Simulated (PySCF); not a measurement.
**CH3NO (Nitrosomethane) at 6 levels**

Aim: a comparison of 6 runs (B3LYP/6-31G*, B3LYP/def2-TZVP, BLYP/def2-TZVP, SVWN5/def2-TZVP, TPSS/def2-TZVP, wB97M-V/def2-TZVP) of CH3NO (Nitrosomethane). The job is set up through a Python script.

The calculation is run with PySCF 2.14.0.

3 further runs of the same task are left out: 3 set aside as unsound or not needed.

## 1. The molecule

CH3NO: 6 atoms, total charge 0, spin state singlet. SMILES: `CN=O`. The coordinates come from a GFN2-xTB relaxation.

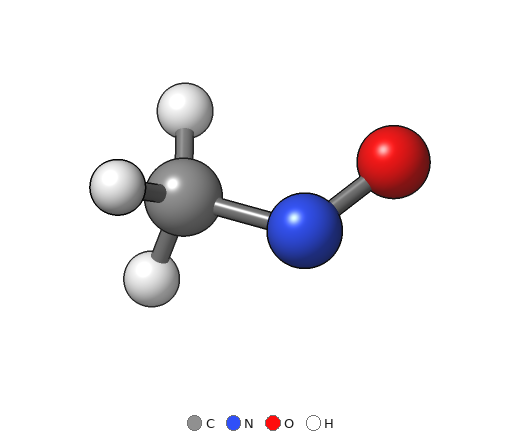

The structure, seen from a chosen angle (carbon grey, nitrogen blue, oxygen red, hydrogen white).

## 2. The energy at B3LYP/6-31G(d) (spherical functions) (run 1)

job.py

```python
from pyscf import gto, dft

molecule = gto.M(
    atom='''
C     -0.168550     0.293000    -0.254030
N     -0.089250    -0.906900     0.535100
O      0.956690    -1.125080     1.103810
H     -0.432900    -0.016600    -1.266350
H     -1.013570     0.865160     0.131860
H      0.747570     0.890420    -0.250410
''',
    charge=0,
    basis='6-31g*',
    max_memory=1860,
    verbose=3,
)

mf = dft.RKS(molecule)
mf.xc = 'b3lyp'
mf.conv_tol = 1e-10
mf.grids.level = 5
mf.kernel()
if not mf.converged:
    mf = mf.newton().run(mf.mo_coeff, mf.mo_occ)

e_tot = mf.e_tot
print('E(%s) = %.9f' % ('B3LYP', e_tot))
```

The run is started by

```
$ OMP_NUM_THREADS=1 python job.py
```

What it wrote:

```text
converged SCF energy = -169.788797796915
E(B3LYP) = -169.788797797
```

Run time: 6.3 s. Hardware: 1 thread of Arm Neoverse V1, shared host; peak memory 0.27 GiB.

## 3. A single-point energy at B3LYP/def2-TZVP (run 2)

input.xyz

```xyz
6
CH3NO
C     -0.168550     0.293000    -0.254030
N     -0.089250    -0.906900     0.535100
O      0.956690    -1.125080     1.103810
H     -0.432900    -0.016600    -1.266350
H     -1.013570     0.865160     0.131860
H      0.747570     0.890420    -0.250410
```

calc.py

```python
from pyscf import gto, dft

molecule = gto.Mole()
molecule.atom = 'input.xyz'
molecule.basis = 'def2-tzvp'
molecule.max_memory = 1860
molecule.verbose = 3
molecule.spin = 0
molecule.build()

mf = dft.RKS(molecule, xc='b3lyp')
mf.grids.level = 5
mf.conv_tol = 1e-10
mf.kernel()
if not mf.converged:
    mf = mf.newton().run(mf.mo_coeff, mf.mo_occ)

etot = mf.e_tot
print(f'total energy: {etot:.8f} hartree')
```

The run is started by

```
$ OMP_NUM_THREADS=1 python calc.py
```

What it wrote:

```text
converged SCF energy = -169.867577431509
total energy: -169.86757743 hartree
```

Wall time 17 s (1 thread of Arm Neoverse V1, shared host); peak memory 0.57 GiB.

Runs 3 to 5 aren't shown in full; the table further down has their settings and results.

## 4. The energy at wB97M-V/def2-TZVP (run 6)

geometry.xyz

```xyz
6

C     -0.168550     0.293000    -0.254030
N     -0.089250    -0.906900     0.535100
O      0.956690    -1.125080     1.103810
H     -0.432900    -0.016600    -1.266350
H     -1.013570     0.865160     0.131860
H      0.747570     0.890420    -0.250410
```

job.py

```python
from pyscf import gto, dft

mol = gto.M(
    atom='geometry.xyz',
    charge=0,
    max_memory=1860,
    spin=0,
    basis='def2-tzvp',
    verbose=4,
)

mf = dft.RKS(mol)
mf.xc = 'wb97m-v'
mf.nlcgrids.level = 1
mf.grids.level = 5
mf.conv_tol = 1e-10
mf.kernel()
if not mf.converged:
    mf = mf.newton().run(mf.mo_coeff, mf.mo_occ)

e_final = mf.e_tot
print('E = %.10f Eh' % e_final)
```

The run is started by

```
$ OMP_NUM_THREADS=1 python job.py
```

What it wrote:

```text
PySCF version 2.14.0

[... 86 lines left out ...]
converged SCF energy = -169.802477797896
E = -169.8024777979 Eh
```

It took 76 s on 1 thread of Arm Neoverse V1, shared host; peak memory 0.63 GiB.

## 5. Overview of the runs

```
run                               level  nlc grid  energy (Eh)  dipole moment (D)  HOMO energy (eV)  LUMO energy (eV)  wall time
  1  B3LYP/6-31G* (spherical functions)         –  -169.788798               2.50             -6.02             -2.19      6.3 s
  2                     B3LYP/def2-TZVP         –  -169.867577               2.62             -6.45             -2.61       17 s
  3                      BLYP/def2-TZVP         –  -169.829268               2.54             -4.93             -3.50       17 s
  4                     SVWN5/def2-TZVP         –  -168.518103               2.68             -5.09             -3.86       13 s
  5                      TPSS/def2-TZVP         –  -169.892561               2.54             -5.08             -3.43       40 s
  6                   wB97M-V/def2-TZVP         1  -169.802478               2.60             -9.15              0.25       76 s
```

## 6. What came out

| quantity | value |
| --- | --- |
| run 6: total energy | -169.80248 Eh |
| run 6: dipole moment | 2.60 D |
| run 6: HOMO energy | -9.15 eV |
| run 6: LUMO energy | 0.25 eV |
| run 6: HOMO–LUMO gap | 9.41 eV |

What this shows: The dipole moment (its size) runs from 2.50 D (B3LYP/6-31G*) to 2.68 D (SVWN5/def2-TZVP). The two ends differ in method and basis. The HOMO–LUMO gap runs from 1.24 eV (SVWN5/def2-TZVP) to 9.41 eV (wB97M-V/def2-TZVP). Totals of different functionals can't be ranked against each other. All runs together took 2.8 min, the longest 76 s.
